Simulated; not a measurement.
**Phonon-limited resistivity of Cu-Rh-Rh-Cu stack of (111) layers**

Aim: how strongly do electrons couple to phonons in Cu-Rh-Rh-Cu stack of (111) layers, and what resistivity does that give?

Calculated with an electronic-structure code; DFT PBEsol, scalar-relativistic, plane waves, PAW; PAW set soft_1.

### Step 1. Set-up

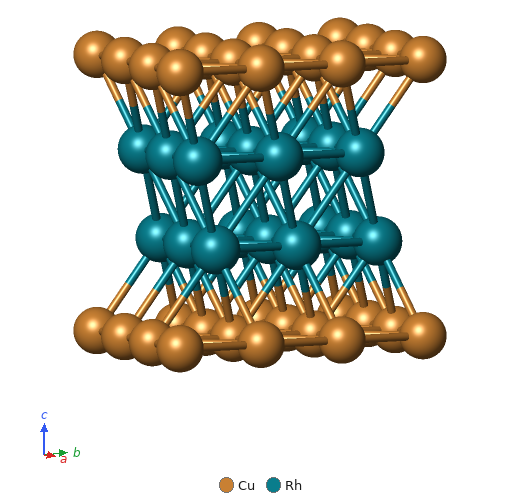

The starting structure, seen from the side, with the c axis up (copper orange, rhodium blue). 3×3×1 cells are drawn. Some periodic images of atoms are drawn too.

The cell holds 4 atoms: 2 Cu and 2 Rh. Its edges and angles: a = 2.687 Å, b = 2.687 Å, c = 17.582 Å, α = 90.0°, β = 90.0°, γ = 120.0°. Vacuum lies along c.

### Step 2. Rough relaxation

The start is far from rest, so a relaxation with loose thresholds does the first part.

Input file input.yaml:

```yaml
crystal:
  lattice:
    - [2.68701, 0.0, 0.0]
    - [-1.3435, 2.32702, 0.0]
    - [0.0, 0.0, 17.58179]
  atoms:
    - { symbol: Cu, position: [0.0, 0.0, 0.31282361] }
    - { symbol: Rh, position: [0.33333333, 0.66666667, 0.43760787] }
    - { symbol: Rh, position: [0.66666667, 0.33333333, 0.56239213] }
    - { symbol: Cu, position: [0.0, 0.0, 0.68717639] }
  periodic: [true, true, false]
kpoints:
  mp_grid: { grid: [9, 9, 1] }
hamiltonian:
  xc: pbesol
  pseudopotentials: { kind: paw, paw: { folder: soft_1 }, xc_functional: pbe }
scf:
  occupations: { method: gaussian, width: 0.1 }
output:
  forces: true
  stress: true
  eigenvalues: true
relax:
  adjacent_minimum: "off"
  f_tol: 0.05
  max_steps: 80
  cell: { stress_2d_tol: 0.02 }
```

On the command line:

```
$ dft run input.yaml --threads 4 --pin off --max-ram 12288MiB --backend cpu --events-out ev --progress --plain --runs-dir out
```

Numbers of over 12 decimals in the logs are rounded to 6 here.

What it wrote:

```text
Warning: crystal.periodic: the lattice vector that does not repeat stood 0.000° off the slab's normal, 17.582 Å along it as the deck builds it. The run solves the slab on a vector along the normal, 36.964 Å long, with every atom where it was (on the deck's vector they left 11.00 Å outside them, and the widest stretch free of ions among them is 2.19 Å). A fractional position that the run reports is one of the run's ce [...]
The last accepted step is kept in <dir> (removed where the run ends without a failure and the disk answers)
crystal.periodic: the lattice vector that does not repeat stood 0.000° off the slab's normal, 17.582 Å along it as the deck builds it. The run solves the slab on a vector along the normal, 36.964 Å long, with every atom where it was (on the deck's vector they left 11.00 Å outside them, and the widest stretch free of ions among them is 2.19 Å). A fractional position that the run reports is one of the run's cell, which [...]
Engine: dft, aarch64-unknown-linux-gnu
Pseudopotentials: kind: paw
Pseudopotential: Cu, paw, valence charge 19, recommended cutoff 420 eV (normal), soft_1/Cu.paw
Pseudopotential: Rh, paw, valence charge 17, recommended cutoff 420 eV (normal), soft_1/Rh.paw
Functional definition: PBEsol
  exchange = pbesol_x
  correlation = pbesol_c
Crystal: 4 atoms, lattice volume = 231.123 Å³
Basis set: ecut = 420 eV, 4605 PW (Γ), exchange–correlation on 36×36×500 points (8 copies of the dense FFT grid, shifted against one another)
Bands: 44, of which v1, the nominal top of the filled ones, is band 36 counted from 1 (35 counted from 0)
Symmetry: 12 space group operations
Space group: P-3m1 (ITA 164), of the structure as read, at distance tolerance 6.1e-5 Å
k-points: 12 of 81
Non-local potential: Cu, projectors of the file, l = 0: 3, l = 1: 2, l = 2: 3, l = 3: 1
Non-local potential: Rh, projectors of the file, l = 0: 3, l = 1: 2, l = 2: 2, l = 3: 1
PAW form: soft (Blöchl's): semilocal exchange-correlation on the pseudo side does not see the compensation charge
PAW frozen core: Cu, regenerated for the run's functional, and the local potential with it (the file was generated under x = pbe(κ = 0.804, μ = 0.219515), c = pbe(β = 0.066725))
PAW frozen core: Rh, regenerated for the run's functional, and the local potential with it (the file was generated under x = pbe(κ = 0.804, μ = 0.219515), c = pbe(β = 0.066725))
PAW one-centre angular grid: Cu, 590 points (default); XC on 64 Gauss nodes
PAW one-centre angular grid: Rh, 590 points (default); XC on 64 Gauss nodes
Initial density: superposition of atomic densities (neutral atoms: chi_scale 0, normalization atom)
Initial wavefunctions: pseudopotential atomic-orbital guess
Functional: x = pbesol(κ = 0.804, μ = 0.123457), c = pbesol(β = 0.046)
SCF iter   1: F=—  HF=-25857.546968 eV  |F-HF|=—  |Δ(HF+E_count)|=         —  Δρ=1.68e-1  dr2=8.54e1  ethr=3.10e-3  ⟨swp⟩=18.1  Hψ=4143  notcnv=0  defer=3
preconditioner: auto → LDOS  [metal: Δε(μ)=0.012 eV  Ē_g=6.665 eV  σ=0.100 eV  W_gap=0.07  n_scr=26 (ndim 8)  ℏωp=15.4 eV  f_vac=0.725  D(μ)=12.70/eV (n_scr^D=150)  β→1.0]
SCF iter   2: F=—  HF=-25861.350974 eV  |F-HF|=—  |Δ(HF+E_count)|=    3.80e0  Δρ=1.23e-1  dr2=5.30e1  ethr=3.10e-3  ⟨swp⟩=4.7  Hψ=1600  notcnv=0  defer=19
SCF iter   3: F=—  HF=-25854.464919 eV  |F-HF|=—  |Δ(HF+E_count)|=    6.89e0  Δρ=7.23e-2  dr2=2.73e1  ethr=3.10e-3  ⟨swp⟩=3.0  Hψ=1418  notcnv=0  defer=22
SCF iter   4: F=—  HF=-25853.617026 eV  |F-HF|=—  |Δ(HF+E_count)|=   8.48e-1  Δρ=2.28e-2  dr2=7.46e0  ethr=3.10e-3  ⟨swp⟩=2.8  Hψ=1176  notcnv=0  defer=21
SCF iter   5: F=—  HF=-25853.215214 eV  |F-HF|=—  |Δ(HF+E_count)|=   4.02e-1  Δρ=1.15e-2  dr2=2.21e-1  ethr=3.10e-3  ⟨swp⟩=3.0  Hψ=1187  notcnv=0  defer=21
SCF iter   6: F=—  HF=-25853.296068 eV  |F-HF|=—  |Δ(HF+E_count)|=   8.09e-2  Δρ=7.20e-3  dr2=1.48e-1  ethr=3.07e-4  ⟨swp⟩=3.1  Hψ=1007  notcnv=0  defer=21
SCF iter   7: F=—  HF=-25853.330075 eV  |F-HF|=—  |Δ(HF+E_count)|=   3.40e-2  Δρ=3.72e-3  dr2=2.91e-2  ethr=2.05e-4  ⟨swp⟩=2.9  Hψ=655  notcnv=0  defer=21
SCF iter   8: F=—  HF=-25853.327912 eV  |F-HF|=—  |Δ(HF+E_count)|=   2.16e-3  Δρ=1.06e-3  dr2=3.04e-3  ethr=4.04e-5  ⟨swp⟩=2.6  Hψ=949  notcnv=0  defer=21
SCF iter   9: F=—  HF=-25853.329626 eV  |F-HF|=—  |Δ(HF+E_count)|=   1.71e-3  Δρ=4.91e-4  dr2=1.03e-3  ethr=4.22e-6  ⟨swp⟩=3.3  Hψ=1097  notcnv=0  defer=21
SCF iter  10: F=—  HF=-25853.329910 eV  |F-HF|=—  |Δ(HF+E_count)|=   2.84e-4  Δρ=1.51e-4  dr2=1.43e-4  ethr=1.44e-6  ⟨swp⟩=3.0  Hψ=957  notcnv=0  defer=20
SCF iter  11: F=—  HF=-25853.330054 eV  |F-HF|=—  |Δ(HF+E_count)|=   1.44e-4  Δρ=2.28e-4  dr2=1.01e-4  ethr=1.99e-7  ⟨swp⟩=3.8  Hψ=1119  notcnv=0  defer=20
SCF iter  12: F=—  HF=-25853.330026 eV  |F-HF|=—  |Δ(HF+E_count)|=   2.79e-5  Δρ=3.79e-5  dr2=8.51e-6  ethr=1.40e-7  ⟨swp⟩=2.9  Hψ=828  notcnv=0  defer=20
SCF iter  13: F=—  HF=-25853.329964 eV  |F-HF|=—  |Δ(HF+E_count)|=   6.25e-5  Δρ=1.87e-5  dr2=7.04e-7  ethr=1.18e-8  ⟨swp⟩=2.9  Hψ=908  notcnv=0  defer=20
iter 14 did not close the SCF: its close was put off until two iterations running show no level that it waits for move by more than its bar (scf_convergence_deferred on its scf_iter line)
SCF iter  14: F=-25853.329966 eV  HF=-25853.329966 eV  |F-HF|=3.65e-7  |Δ(HF+E_count)|=   2.09e-6  Δρ=5.78e-6  dr2=6.09e-8  ethr=1.39e-10  ⟨swp⟩=18.5  Hψ=3939  notcnv=0
iter 15 did not close the SCF: its close was put off until two iterations running show no level that it waits for move by more than its bar (scf_convergence_deferred on its scf_iter line)
SCF iter  15: F=-25853.329966 eV  HF=-25853.329966 eV  |F-HF|=2.39e-7  |Δ(HF+E_count)|=   1.69e-7  Δρ=1.69e-6  dr2=1.19e-8  ethr=8.46e-11  ⟨swp⟩=6.2  Hψ=2319  notcnv=0
SCF iter  16: F=-25853.329966 eV  HF=-25853.329966 eV  |F-HF|=2.73e-8  |Δ(HF+E_count)|=   2.22e-7  Δρ=6.50e-7  dr2=1.11e-9  ethr=1.65e-11  ⟨swp⟩=7.1  Hψ=2081  notcnv=0
SCF 1 converged in 16 iterations: F = -25853.329966 eV  dr2 = 1.11e-9
  greatest PAW one-centre occupation: 1.000 electrons in one spin orbital (limit 2), on the Cu atom at site 3 (counted from 0), in its partial waves of l = 0
relax step   1: F+E_penalty+E_count = -25853.32996602 eV  Δ(F+E_penalty+E_count) = +0.000e0 eV  max|allowed force component| = 6.189e-1 eV/Å  Δτ_max = 0.0000 Å  P = -12.882 N/m  Ω = 231.123 Å³  fix = [c, alpha, beta]  reactions: c +0.000 N/m  (16 SCF iters, dr2 threshold 1.00e-7 eV, accepted)
Crystal: 4 atoms, lattice volume = 217.678 Å³
Basis set: ecut = 420 eV, 4377 PW (Γ), exchange–correlation on 36×36×500 points (8 copies of the dense FFT grid, shifted against one another)
[...]
SCF iter   9: F=-25853.532361 eV  HF=-25853.532360 eV  |F-HF|=2.25e-7  |Δ(HF+E_count)|=   3.22e-7  Δρ=3.43e-6  dr2=2.16e-8  ethr=5.56e-10  ⟨swp⟩=15.2  Hψ=3195  notcnv=0
iter 10 did not close the SCF: its close was put off until two iterations running show no level that it waits for move by more than its bar (scf_convergence_deferred on its scf_iter line)
SCF iter  10: F=-25853.532361 eV  HF=-25853.532361 eV  |F-HF|=1.84e-8  |Δ(HF+E_count)|=   2.11e-7  Δρ=2.04e-6  dr2=8.03e-9  ethr=3.00e-11  ⟨swp⟩=6.8  Hψ=2257  notcnv=0
SCF iter  11: F=-25853.532361 eV  HF=-25853.532361 eV  |F-HF|=5.03e-9  |Δ(HF+E_count)|=   1.77e-8  Δρ=9.46e-7  dr2=2.68e-9  ethr=1.11e-11  ⟨swp⟩=5.8  Hψ=2058  notcnv=0
SCF 3 converged in 11 iterations: F = -25853.532361 eV  dr2 = 2.68e-9
relax step   3: F+E_penalty+E_count = -25853.53236053 eV  Δ(F+E_penalty+E_count) = -2.464e-2 eV  max|allowed force component| = 7.447e-2 eV/Å  Δτ_max = 0.0451 Å  P = -0.845 N/m  Ω = 219.588 Å³  energy of the carried Pulay correction = +1.732e-3 eV  fix = [c, alpha, beta]  reactions: c -0.000 N/m  (11 SCF iters, dr2 threshold 4.00e-7 eV, accepted)
[...]
relax step   4: F+E_penalty+E_count = -25853.53347488 eV  Δ(F+E_penalty+E_count) = -1.114e-3 eV  max|allowed force component| = 6.769e-3 eV/Å  Δτ_max = 0.0046 Å  P = -0.152 N/m  Ω = 218.803 Å³  energy of the carried Pulay correction = +1.853e-3 eV  fix = [c, alpha, beta]  reactions: c -0.000 N/m  (9 SCF iters, dr2 threshold 4.00e-7 eV, accepted)
[...]
relax step   5: F+E_penalty+E_count = -25853.53356195 eV  Δ(F+E_penalty+E_count) = -8.706e-5 eV  max|allowed force component| = 1.328e-3 eV/Å  Δτ_max = 0.0026 Å  P = -0.023 N/m  Ω = 218.591 Å³  energy of the carried Pulay correction = +1.886e-3 eV  fix = [c, alpha, beta]  reactions: c -0.000 N/m  (10 SCF iters, dr2 threshold 2.10e-8 eV, accepted)
[...]
relax step   6: F+E_penalty+E_count = -25853.53356879 eV  Δ(F+E_penalty+E_count) = -6.846e-6 eV  max|allowed force component| = 1.401e-4 eV/Å  Δτ_max = 0.0005 Å  P = -0.000 N/m  Ω = 218.555 Å³  energy of the carried Pulay correction = +1.891e-3 eV  fix = [c, alpha, beta]  reactions: c -0.000 N/m  (11 SCF iters, dr2 threshold 4.71e-10 eV, accepted)
Initial wavefunctions: pseudopotential atomic-orbital guess (no wavefunctions were taken with the density)
iter 1 solved again at ethr=7.92e-7 eV; its pass at ethr=3.10e-3 eV (dr2=5.70e-4 eV) is discarded
SCF iter   1: F=—  HF=-25853.531479 eV  |F-HF|=—  |Δ(HF+E_count)|=         —  Δρ=6.78e-5  dr2=2.22e-6  ethr=7.92e-7  ⟨swp⟩=5.9  Hψ=6358  notcnv=0
preconditioner: auto → LDOS  [metal: Δε(μ)=0.006 eV  Ē_g=7.347 eV  σ=0.100 eV  W_gap=0.04  n_scr=26 (ndim 8)  ℏωp=15.9 eV  f_vac=0.732  D(μ)=7.62/eV (n_scr^D=28)  β→1.0]
SCF iter   2: F=—  HF=-25853.531469 eV  |F-HF|=—  |Δ(HF+E_count)|=   1.03e-5  Δρ=4.27e-4  dr2=4.28e-4  ethr=3.09e-9  ⟨swp⟩=5.1  Hψ=1764  notcnv=0
SCF iter   3: F=—  HF=-25853.531425 eV  |F-HF|=—  |Δ(HF+E_count)|=   4.38e-5  Δρ=1.17e-4  dr2=1.57e-4  ethr=3.09e-9  ⟨swp⟩=4.0  Hψ=1470  notcnv=0
SCF iter   4: F=—  HF=-25853.531437 eV  |F-HF|=—  |Δ(HF+E_count)|=   1.20e-5  Δρ=2.45e-4  dr2=1.36e-4  ethr=3.09e-9  ⟨swp⟩=4.0  Hψ=1395  notcnv=0
SCF iter   5: F=—  HF=-25853.531428 eV  |F-HF|=—  |Δ(HF+E_count)|=   8.83e-6  Δρ=3.03e-5  dr2=7.33e-6  ethr=3.09e-9  ⟨swp⟩=3.9  Hψ=1274  notcnv=0
SCF iter   6: F=—  HF=-25853.531429 eV  |F-HF|=—  |Δ(HF+E_count)|=   2.23e-7  Δρ=6.31e-6  dr2=6.75e-8  ethr=3.09e-9  ⟨swp⟩=3.2  Hψ=1029  notcnv=0
SCF iter   7: F=—  HF=-25853.531431 eV  |F-HF|=—  |Δ(HF+E_count)|=   2.16e-6  Δρ=2.31e-6  dr2=4.36e-9  ethr=9.38e-11  ⟨swp⟩=3.8  Hψ=1275  notcnv=0
SCF iter   8: F=—  HF=-25853.531431 eV  |F-HF|=—  |Δ(HF+E_count)|=   3.74e-7  Δρ=4.77e-7  dr2=3.81e-10  ethr=6.05e-12  ⟨swp⟩=3.3  Hψ=1194  notcnv=0
SCF iter   9: F=—  HF=-25853.531431 eV  |F-HF|=—  |Δ(HF+E_count)|=   2.17e-9  Δρ=1.38e-7  dr2=4.03e-11  ethr=1.00e-12  ⟨swp⟩=3.1  Hψ=1002  notcnv=0
SCF iter  10: F=—  HF=-25853.531431 eV  |F-HF|=—  |Δ(HF+E_count)|=   5.67e-9  Δρ=3.74e-8  dr2=4.19e-12  ethr=1.00e-12  ⟨swp⟩=1.6  Hψ=582  notcnv=0
SCF iter  11: F=-25853.531431 eV  HF=-25853.531431 eV  |F-HF|=9.31e-10  |Δ(HF+E_count)|=  7.82e-10  Δρ=2.77e-8  dr2=1.59e-12  ethr=1.00e-12  ⟨swp⟩=15.9  Hψ=3972  notcnv=0
SCF 7 converged in 11 iterations: F = -25853.531431 eV  dr2 = 1.59e-12
relax step   7: F+E_penalty+E_count = -25853.53143125 eV  Δ(F+E_penalty+E_count) = +2.138e-3 eV  max|allowed force component| = 2.058e-4 eV/Å  Δτ_max = 0.0000 Å  P = +0.020 N/m  Ω = 218.555 Å³  fix = [c, alpha, beta]  reactions: c +0.000 N/m  stress off target by 1.99e-2 N/m on what of the cell is left free  SCF on the basis re-selected at this cell (its energy is not comparable with the rows above)  (11 SCF iters)
basis re-selected at this cell: Δ(F+E_penalty+E_count) = +2.138e-3 eV, ΔP = +0.020 N/m vs the last step (what re-selecting the basis moved, of the pressure what is left beyond the Pulay correction that the steps carried, after the strain that the cell walked since its last selection, with what the two solves' SCF thresholds leave and, on support functions, any second-order correction that the steps lacked; it is no m [...]
SCF converged after 11 iterations
Free energy (F): -25853.531431 eV
Harris-Foulkes:  -25853.531431 eV  (|F-HF|=9.31e-10)
Internal energy: -25853.493315 eV  (E = F + TS)
E sigma→0 (E₀):  -25853.512373 eV
Entropy (-TS):   -0.038116 eV (-9.529 meV/atom)
Fermi energy:    -4.913439 eV
--- Per-component energies (eV) ---
  E_band       = -2618.363855
  E_kinetic    = 1600.200354
  E_local      = -519163.125432  (includes V_loc(G=0)·N_el)
  E_nonlocal   = 2390.454038
  E_hartree    = 257652.038783
  E_xc         = -537.100770
  E_vxc        = -681.324101  (∫ρ·V_xc dr)
  E_paw        = -10643.150068  (= ΣΔE_a)
  E_vpaw       = -2068.648865  (= ΣTr[D̂ρ^β])
  E_aug_tail   = 0.001942  (compensation charges beyond the density's cutoff)
  E_ewald      = 242846.223032
  E_core_change = 0.964806  (= ΣΔE_core)
  E_smearing   = -0.038116  (= −TS)
  E_closure    = 0.000000  (closes the sum)
  Σ components = -25853.531431   (vs F -25853.531431, Δ=0.00e0)
--- Forces (eV/Å), atoms counted from 1 ---
  atom   1  Cu    -0.00000000     0.00000000    -0.00020583
  atom   2  Rh     0.00000000     0.00000000    -0.00013227
  atom   3  Rh    -0.00000000    -0.00000000     0.00013227
  atom   4  Cu     0.00000000    -0.00000000     0.00020583
  max |Σ_I F_I| component: 8.10e-18 eV/Å
--- 2D stress c σ (N/m, compression-positive) ---
        0.019932       0.000000       0.000000
        0.000000       0.019932      -0.000000
        0.000000      -0.000000       0.000000
  P = ½ c Tr σ = 0.0199 N/m
--- Band table (eV; the first three rows and the last of 12) ---
  k-point 0: bands = [... 32 lower, -6.5941, -6.5072, -6.5072, -5.6281, -5.6281, -5.4627, -4.6961, -4.6961, ... 4 higher]
  k-point 1: bands = [... 32 lower, -6.7574, -6.6573, -6.4959, -6.0408, -5.7059, -5.3879, -4.6824, -4.5188, ... 4 higher]
  k-point 2: bands = [... 32 lower, -6.8211, -6.5899, -6.2208, -6.1755, -5.7064, -4.9083, -4.6873, -3.1605, ... 4 higher]
  k-point 11: bands = [... 32 lower, -6.3178, -5.9388, -4.9295, -4.9295, 0.2349, 0.2349, 0.4135, 0.4135, ... 4 higher]
  ° read free of the cell's end (the report's vacuum.weakly_bound_levels)
--- Relaxed structure (6 steps of the walk, 6 accepted, 1 SCFs on fresh bases) ---
  F+E_penalty+E_count = -25853.53143125 eV   max|allowed force component| = 2.058e-4 eV/Å   (the final SCF, on the basis selected at the relaxed cell)
  cell:  # Å, volume = 218.5552 Å³
    - [2.612933, -2.807167062618659e-6, 0]
    - [-1.306464, 2.262868, 0]
    - [0, 0, 36.963584]
  atoms:
    - { symbol: Cu, position: [0, 0, 0.151042] }
    - { symbol: Rh, position: [0.333333, 0.666667, 0.208224] }
    - { symbol: Rh, position: [0.666667, 0.333333, 0.267428] }
    - { symbol: Cu, position: [0, 0, 0.324610] }
```

Wall time 26 s (4 threads of Arm Neoverse V1, shared host); peak memory 0.63 GiB.

Relaxation path:

```tsv
step	energy less that of the first step (eV)	largest force component (eV/Å)	volume (Å³)
1	0.0000	0.6189	231.12
2	-0.1778	0.5074	217.68
3	-0.2024	0.0745	219.59
4	-0.2035	0.0068	218.80
5	-0.2036	0.0013	218.59
6	-0.2036	0.0001	218.56
7*	-0.2015	0.0002	218.56
```

Relaxation steps marked * repeat the geometry before them on a plane-wave basis chosen anew for their cell, so energy and pressure can jump there.

The run keeps the 12 symmetry operations that it works with, so distortions that break them were not tested.

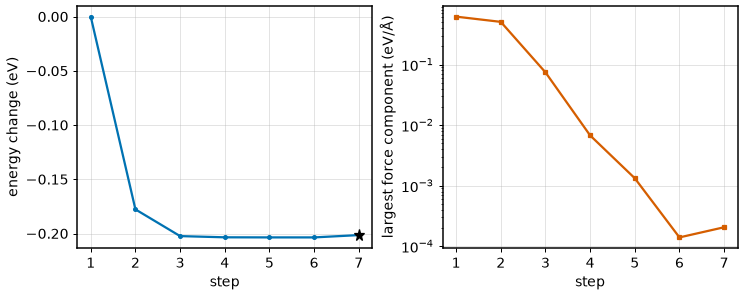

Energy and largest force along the relaxation. Stars mark steps on a basis chosen anew.

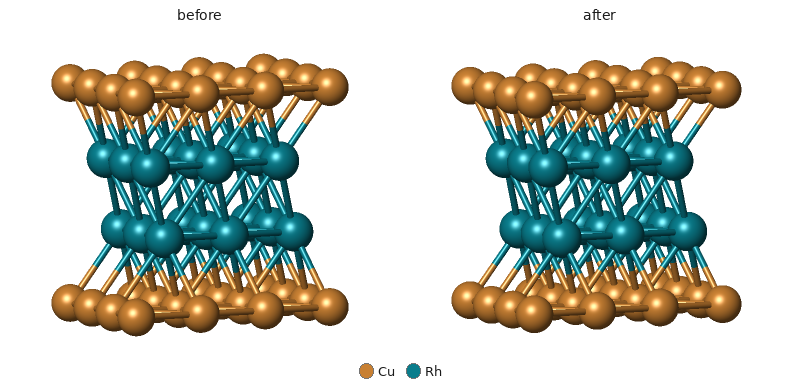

Before and after, at one scale.

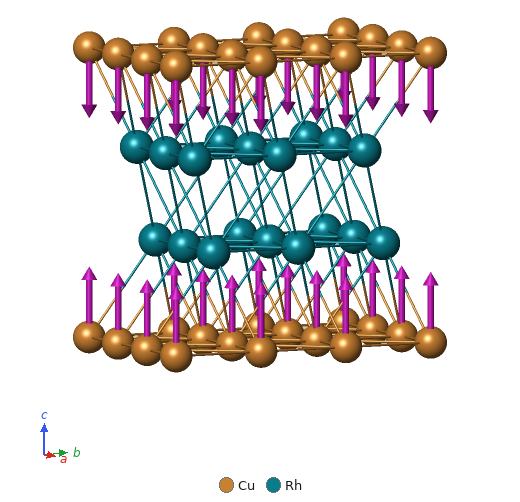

Displacements in the relaxation, exaggerated, measured against the changing cell; the longest in the cell stands for 0.08 Å. 3×3×1 cells are drawn. Some periodic images of atoms are drawn too.

```tsv
cell as run	before	after	change
a (Å)	2.687	2.613	-2.8 %
b (Å)	2.687	2.613	-2.8 %
```

The atoms that moved most (Å, along periodic axes as changes of fractional coordinates times the final cell, across vacuum about the mean position):

```tsv
atom	dx	dy	dz	length
Cu4	0.000	0.000	-0.083	0.083
Cu1	0.000	0.000	0.083	0.083
```

Final coordinates:

```xyz
4
Lattice="2.6129 0.0000 0.0000 -1.3065 2.2629 0.0000 0.0000 0.0000 36.9636" Properties=species:S:1:pos:R:3
Cu    0.0000    0.0000    5.5831
Rh    0.0000    1.5086    7.6967
Rh    1.3065    0.7543    9.8851
Cu    0.0000    0.0000   11.9987
```

This step gave:

```
metallic on mesh  : yes
gap on the k-mesh : 0 eV
```

The relaxation ends with a largest force component of 2.1e-4 eV/Å.

### Step 3. Relaxation

Lattice constant and positions set the bands and the force constants, so the cell is relaxed first.

input.yaml, the sections that differ from step 2:

```yaml
crystal:
  lattice:
    - [2.612932953, -2.8072e-06, 0.0]
    - [-1.3064640454, 2.2628677192, 0.0]
    - [0.0, 0.0, 36.9635839278]
  atoms:
    - { symbol: Cu, position: [0.0, 0.0, 0.1510419578] }
    - { symbol: Rh, position: [0.3333333333, 0.6666666667, 0.2082238272] }
    - { symbol: Rh, position: [0.6666666667, 0.3333333333, 0.2674278313] }
    - { symbol: Cu, position: [0.0, 0.0, 0.3246097007] }
  periodic: [true, true, false]
kpoints:
  mp_grid: { grid: [12, 12, 1] }
relax:
  adjacent_minimum: "off"
  f_tol: 0.005
  max_steps: 80
  cell: { stress_2d_tol: 0.02 }
# hamiltonian, scf, output: as in step 2
```

What it wrote:

```text
[the first part of the log is left out]
  E_ewald      = 242964.538237
  E_core_change = 0.964806  (= ΣΔE_core)
  E_smearing   = -0.026871  (= −TS)
  E_closure    = -0.000000  (closes the sum)
  Σ components = -25853.583068   (vs F -25853.583068, Δ=0.00e0)
--- Forces (eV/Å), atoms counted from 1 ---
  atom   1  Cu     0.00000000    -0.00000000     0.00029679
  atom   2  Rh     0.00000000    -0.00000000     0.00027307
  atom   3  Rh    -0.00000000     0.00000000    -0.00027307
  atom   4  Cu    -0.00000000     0.00000000    -0.00029679
[...]
° read free of the cell's end (the report's vacuum.weakly_bound_levels)
--- Relaxed structure (4 steps of the walk, 4 accepted, 1 SCFs on fresh bases) ---
[...]
cell:  # Å, volume = 218.7724 Å³
    - [2.614231, -2.808590296915136e-6, 0]
    - [-1.307113, 2.263991, 0]
    - [0, 0, 36.9635839278]
  atoms:
    - { symbol: Cu, position: [0, 1.1066097504564505e-19, 0.151331] }
    - { symbol: Rh, position: [0.333333, 0.666667, 0.208344] }
    - { symbol: Rh, position: [0.666667, 0.333333, 0.267308] }
    - { symbol: Cu, position: [0, -1.1066097504564515e-19, 0.324321] }
[key lines of the parts left out:]
P = ½ c Tr σ = 0.0047 N/m
```

Elapsed: 26 s, on 4 threads; peak memory 0.68 GiB.

Step by step:

```tsv
step	energy less that of the first step (eV)	largest force component (eV/Å)	volume (Å³)
1	0.0000	0.0346	218.56
2	-0.0004	0.0308	218.59
3	-0.0005	0.0059	218.70
4	-0.0005	0.0003	218.77
5	-0.0005	0.0003	218.77
```

The log counts 1 steps on a newly chosen plane-wave basis, not all of them marked here; energy and pressure can jump at such steps.

```tsv
cell as run	before	after	change
a (Å)	2.613	2.614	+0.0 %
b (Å)	2.613	2.614	+0.0 %
```

The atoms that moved most (Å, along periodic axes as changes of fractional coordinates times the final cell, across vacuum about the mean position):

```tsv
atom	dx	dy	dz	length
Cu1	0.000	0.000	0.011	0.011
Cu4	0.000	0.000	-0.011	0.011
```

The relaxed structure:

```xyz
4
Lattice="2.6142 0.0000 0.0000 -1.3071 2.2640 0.0000 0.0000 0.0000 36.9636" Properties=species:S:1:pos:R:3
Cu    0.0000    0.0000    5.5937
Rh    0.0000    1.5093    7.7011
Rh    1.3071    0.7547    9.8807
Cu    0.0000    0.0000   11.9881
```

[end of part 1 of 4]

[Logs are printed without paths, hosts, clocks, repeated set-up lines and the standing remarks that a program may print on its own settings, such as how far it seeks lower states.]

[Hosts, paths, dates, database ids (printed as entryN), source tags and the programs' standing remarks are cut or masked in the printed files.]
